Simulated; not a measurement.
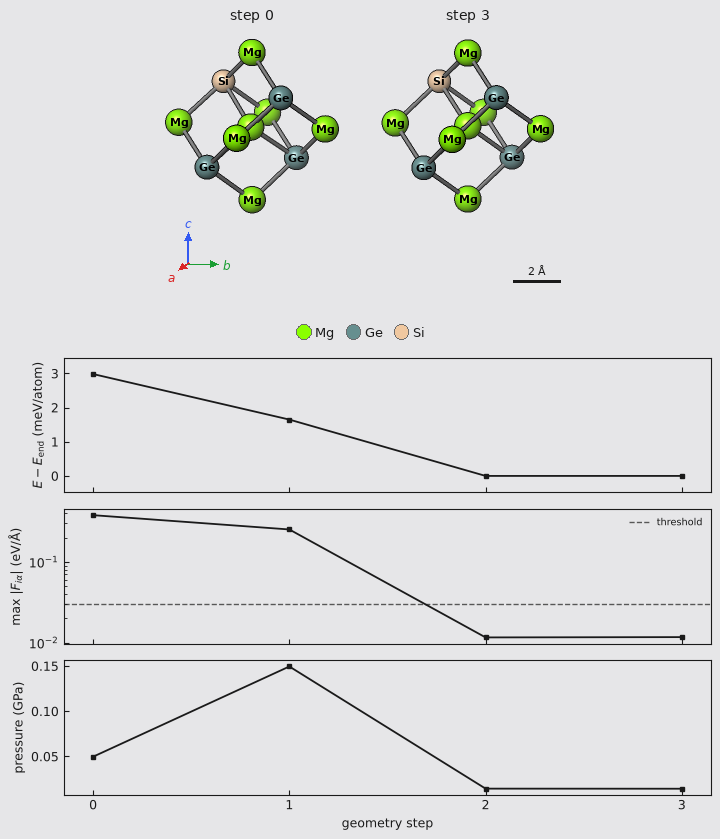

First and last geometry of a relaxation of a crystal of Mg64Ge28Si4 (a generated structure, set up in P1), with the history of the run. Style: ball-and-stick. Shown: the atoms within 4.2 Å of the atom that moves most (axes of the cell of the calculation), slightly off an axis.

These are results of DFT, PBEsol, PAW, plane waves, not measurements. (plane-wave cutoff 420 eV; k-point mesh 1 × 1 × 1; mesh shifted by (0.25, 0.25, 0.25); no spin polarisation; cell relaxed at fixed shape; force threshold 0.03 eV/Å; at most 80 steps)

> Did the run converge, and what did it change?

It converged. A Mg atom moves most: 0.075 Å along [−1 2 3]. By element the largest moves are Mg 0.075 Å, Ge 0.067 Å, Si 0.051 Å. The lattice vectors keep their values. Near-neighbour distances that change, for instance: Ge–Mg 2.829 → 2.753 Å, Ge–Mg 2.704 → 2.752 Å, Ge–Mg 2.792 → 2.757 Å, Mg–Si 2.769 → 2.746 Å. Bond angles that change, for instance: Ge–Mg–Ge 111.9° → 109.3°. The space group (tolerance 0.01 Å) goes from P1 (No. 1) to C2 (No. 5). After 3 geometry steps the energy has fallen by 3.0 meV per atom. Largest force component: 0.38 eV/Å at the start, 0.012 eV/Å at the end. The pressure goes from 0.05 to 0.01 GPa. Cost: 5.9 s on 1 × NVIDIA GB200 with 8 threads of Arm Neoverse-V2, peak memory 2.2 GiB.
